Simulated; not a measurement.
```xyz
14

Si   -1.0414    0.2814   -0.6506
H    -0.4645   -1.1721   -0.0846
H    -1.5625   -0.6503   -1.7414
H    -2.3138    1.0637   -0.5066
C     0.3519    1.1429   -1.5713
H     0.4710   -0.1511    2.0034
F    -0.6229    0.8150    0.9703
H     0.1903   -1.2596    0.8111
N     0.7939   -1.1129    1.8324
H     1.1313    0.4286   -1.8526
H    -0.0378    1.5714   -2.4984
H     0.8071    1.9428   -0.9844
H     1.7986   -1.1534    1.7070
H     0.4989   -1.7469    2.5660
```

A transition-state structure; geometry: PBE0-D4/def2-TZVP.

All numbers below come from RKS PBE0-D4/def2-TZVPP.

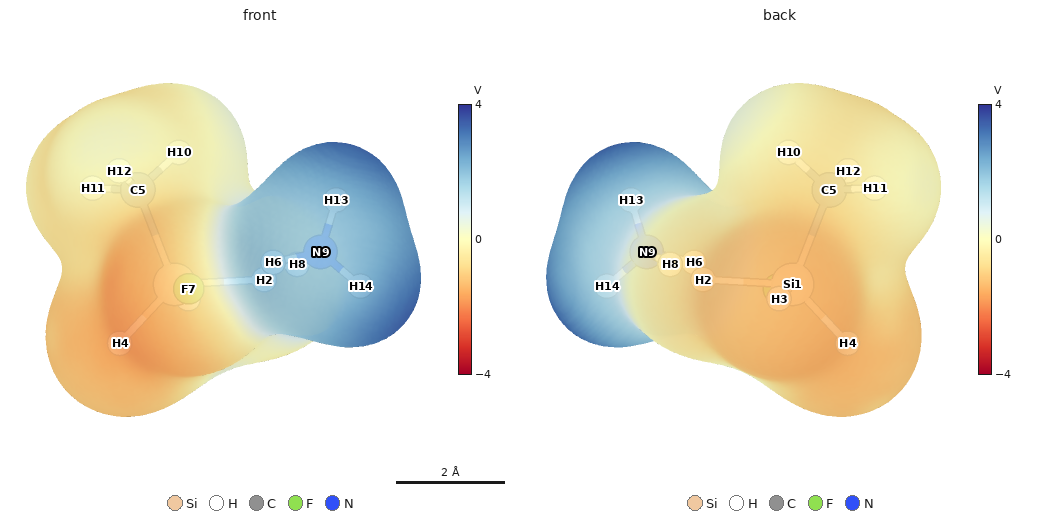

CH6FSi···NH4. The electrostatic potential painted on the density surface at 0.002 e/bohr³, seen from the front and from behind; red is negative and blue positive.

### Which sites attract a positive test charge, and which a negative one?

A positive charge is drawn to the negative regions and a negative charge to the positive ones. The most negative region (about −1.8 V) lies over F7, the most positive (about +3.3 V) over H13 and H14.

Timing: the PBE0-D4/def2-TZVPP run behind this (14 atoms in its input) took 1.7 s on 8 threads of Arm Neoverse V2. Launch command: `dft run in.yaml --threads 8 --pin off --events-out ev --progress --plain --max-ram 19148MiB`. The host was shared, and the program was a development build.
